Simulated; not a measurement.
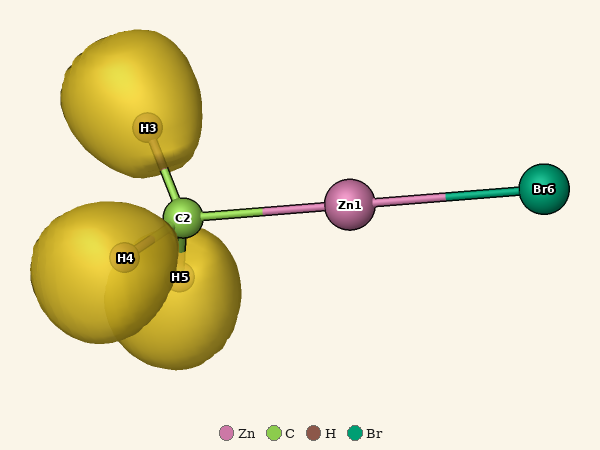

*CH3BrZn (ZnMeBr). Isosurface of the electron localisation function at 0.9 (yellow), seen at an oblique angle. Core shells and regions of very low density are left out.*

Geometry: PBE0-D4/def2-TZVP.

All numbers below come from an electronic-structure code, RKS PBE0-D4/def2-TZVP.

```xyz
6

Zn   -0.0052    0.0025   -1.1003
C     0.0038   -0.0015    0.8287
H    -0.4465    0.9163    1.2107
H     1.0272   -0.0702    1.2015
H    -0.5639   -0.8533    1.2072
Br   -0.0153    0.0063   -3.3479
```

**Identify the bonds, lone pairs and shells in this picture.**

At this value the surface marks out three regions around hydrogen nuclei.

Values along some short contacts:
C–Zn (1.93 Å): the ELF peaks at about 0.90 in the valence shell of C, 0.6 Å from its nucleus, and is about 0.40 at the midpoint. Zn–Br (2.25 Å): the ELF peaks at about 0.75 in the valence shell of Br, 1.0 Å from its nucleus, and is about 0.60 at the midpoint.

The PBE0-D4/def2-TZVP single point behind this (6 atoms in its input) needed 2.8 s of wall time on 4 threads of AMD EPYC 7R43. The command was `dft run in.yaml --threads 4 --pin off --events-out ev --progress --plain --max-ram 3916MiB`. The host was shared with other jobs. The program was a development build.
